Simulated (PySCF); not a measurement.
## NMR shielding calculation, with input and output: C$_{3}$H$_{4}$F$_{2}$

The run: NMR shielding calculation of C$_{3}$H$_{4}$F$_{2}$, SMILES C=C(F)CF. Method and program: GIAO PBE0/def2-TZVP NMR shielding, non-relativistic, gas phase (PySCF 2.14.0).

The geometry comes from this level: GFN2-xTB. It belongs to a series of runs on one base structure; here: PBE0/def2-TZVP; guess sap. Figures and captions count atoms from 1; the log counts them from 0 in places.

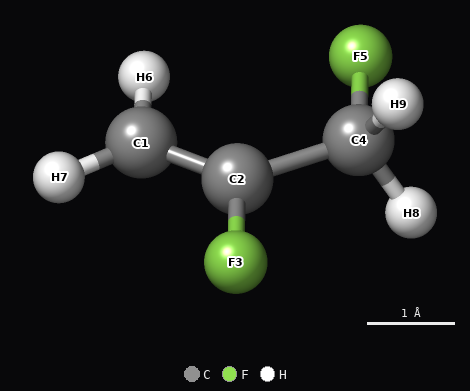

Figure 1. The structure (ball-and-stick view, seen at a tilt; atoms are numbered from 1 in the order of the input). Bond lengths as drawn: C–C 1.32 to 1.50 Å, C–F 1.35 to 1.37 Å and C–H 1.07 to 1.10 Å.

### Results in brief

```tsv
quantity	value
outcome	converged
total energy	−316.175849 hartree
HOMO	−7.71 eV
LUMO	0.20 eV
dipole moment	0.30 D
isotropic shielding, C	15.4 to 106.4 ppm
isotropic shielding, F	289.2 to 433.1 ppm
isotropic shielding, H	26.8 to 27.0 ppm
hardware	1 CPU thread, shared host
wall time	12 s
peak memory	0.69 GiB
```

### Notes

Settings chosen away from the usual ones: PBE0/def2-TZVP; guess sap.

### Input
```
{"job": {"kind": "nmr", "xc": "PBE0", "basis": "def2-TZVP", "pop": false, "scf": {"guess": "sap"}}, "charge": 0, "multiplicity": 1}
C      1.347654    -0.182030     0.371320
C      0.310309     0.357498    -0.233430
F      0.456292     1.422875    -1.054833
C     -1.128555    -0.057274    -0.148780
F     -1.281351    -1.132121     0.678833
H      1.214363    -1.027103     1.019311
H      2.339281     0.206581     0.231067
H     -1.503858    -0.343845    -1.139374
H     -1.740574     0.761414     0.250706
```

The first line tells a small driver script what to run in PySCF; the rest is the geometry in Å.

Run as:
```bash
OMP_NUM_THREADS=1 python <driver script> task.json out
```

### Log
```
final grid: 78320 points
cycle   1  E = -312.8324112623  dE =  1.508e+00  |g| = 3.652e+00  |ddm| = 2.964e+01
cycle   2  E = -297.8243818226  dE =  1.501e+01  |g| = 8.211e+00  |ddm| = 3.008e+01
cycle   3  E = -315.8512233949  dE = -1.803e+01  |g| = 1.191e+00  |ddm| = 5.423e+00
cycle   4  E = -315.8385518104  dE =  1.267e-02  |g| = 1.376e+00  |ddm| = 2.213e+00
cycle   5  E = -316.1685622892  dE = -3.300e-01  |g| = 2.003e-01  |ddm| = 1.482e+00
cycle   6  E = -316.1729998403  dE = -4.438e-03  |g| = 1.148e-01  |ddm| = 1.757e-01
cycle   7  E = -316.1758316613  dE = -2.832e-03  |g| = 9.787e-03  |ddm| = 9.232e-02
cycle   8  E = -316.1758460492  dE = -1.439e-05  |g| = 3.984e-03  |ddm| = 8.221e-03
cycle   9  E = -316.1758487938  dE = -2.745e-06  |g| = 1.599e-03  |ddm| = 3.202e-03
cycle  10  E = -316.1758492770  dE = -4.832e-07  |g| = 1.757e-04  |ddm| = 1.264e-03
cycle  11  E = -316.1758492839  dE = -6.924e-09  |g| = 5.064e-05  |ddm| = 1.642e-04
cycle  12  E = -316.1758492844  dE = -5.257e-10  |g| = 1.352e-05  |ddm| = 3.855e-05
converged SCF energy = -316.1758492844

GIAO shielding tensors (ppm)
atom      isotropic    diamagn.    paramagn.     s11        s22        s33       span
  0 C       96.633     257.740    -161.107     -4.600    115.771    178.727    183.326
  1 C       15.394     251.192    -235.798    -89.867     64.900     71.149    161.017
  2 F      289.152     469.266    -180.114    189.323    300.211    377.922    188.600
  3 C      106.414     238.814    -132.400     80.069     81.335    157.838     77.769
  4 F      433.109     467.169     -34.059    406.112    416.950    476.266     70.153
  5 H       27.006      31.587      -4.580     25.152     25.351     30.516      5.364
  6 H       26.989      30.596      -3.607     24.371     26.081     30.516      6.145
  7 H       26.799      28.194      -1.394     23.380     26.788     30.230      6.850
  8 H       26.800      28.191      -1.391     23.383     26.790     30.226      6.843
```

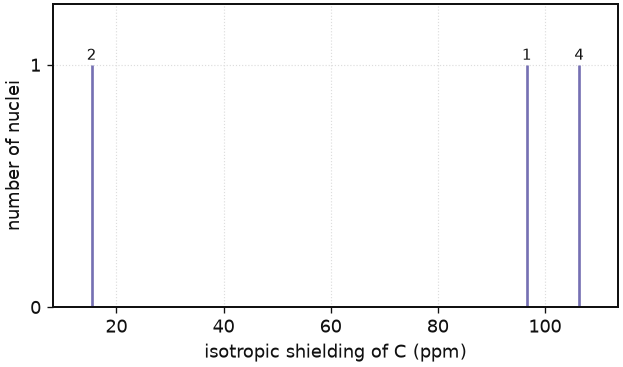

Figure 2. Isotropic shieldings of the carbon nuclei in this fixed geometry, labelled by atom number; shielding grows to the right, so chemical shift grows to the left. The least shielded is C2 (15.4 ppm), the most shielded C4 (106.4 ppm).

Hardware used: one thread of Arm Neoverse V1. The machine was shared with other jobs.
